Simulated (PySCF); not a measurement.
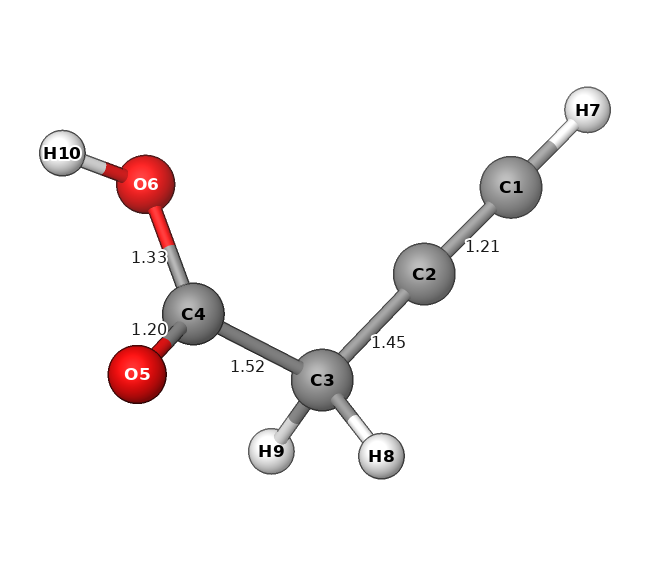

Bond lengths are marked in Å; every bond is drawn as one stick. The computed structure is the end point of a PBE0-D3(BJ)/def2-SVP optimisation. No frequency run is at hand to confirm it as a minimum.

Assign a bond order to each marked bond.

Answer. C1–C2 triple; C2–C3 single; C3–C4 single; C4–O5 double; C4–O6 single.

Write the SMILES.

Answer. C#CCC(=O)O

Timing: the PBE0-D3(BJ)/def2-SVP geometry optimisation behind this (10 atoms in its input) needed 74 s (wall time) on one thread (processor not recorded).
